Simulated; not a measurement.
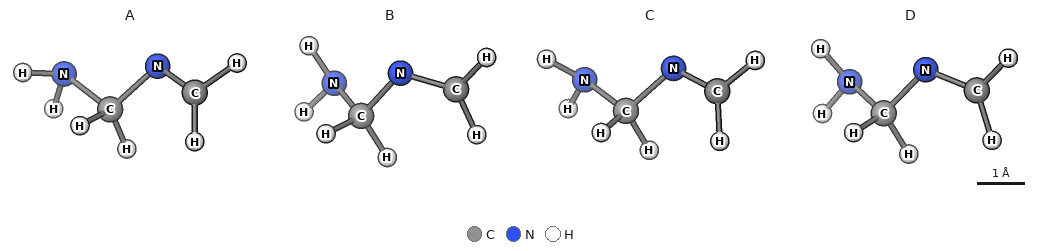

4 geometries from one relaxation of C$_{2}$H$_{6}$N$_{2}$, in shuffled order. Style: ball-and-stick. Shown at a tilt.

The run was meant to prepare an end point of a later path (inversion) calculation, from a guessed geometry; whether the relaxed structure still is that end point isn't judged here.

These are results of RKS PBE0/def2-SVP, not measurements. Settings: no spin polarisation; force threshold 0.015 eV/Å; at most 40 steps.

Order the frames from highest to lowest energy.

A, C, D, B. They are steps 0, 3, 9, 19, at +73.3 kJ/mol, +12.8 kJ/mol, +2.74 kJ/mol relative to the last. An H atom moves most after the best rigid fit: 0.88 Å. Largest moves by element: H 0.88 Å, N 0.61 Å, C 0.28 Å. Some distances before and after: C–H 1.180 → 1.100 Å, H–N 1.090 → 1.017 Å, C–N 1.505 → 1.444 Å, C–H 1.060 → 1.111 Å. Bond angles that change, for instance: N–C–H 103.0° → 114.5°, C–N–H 101.2° → 110.2°, C–N–C 109.8° → 118.7°. Among other motions, groups turn about C–N by about 50°, C–N by about 50°. After 17 accepted moves (19 points after the start) the energy has fallen by 73.3 kJ/mol. Largest force component: 4.1 eV/Å at the start, 0.013 eV/Å at the end. The line search rejected the trial steps at points 7, 12 of the run, counted from 0. Cost: 59 s on 1 thread of Arm Neoverse V1, on a shared host, peak memory 0.16 GiB.
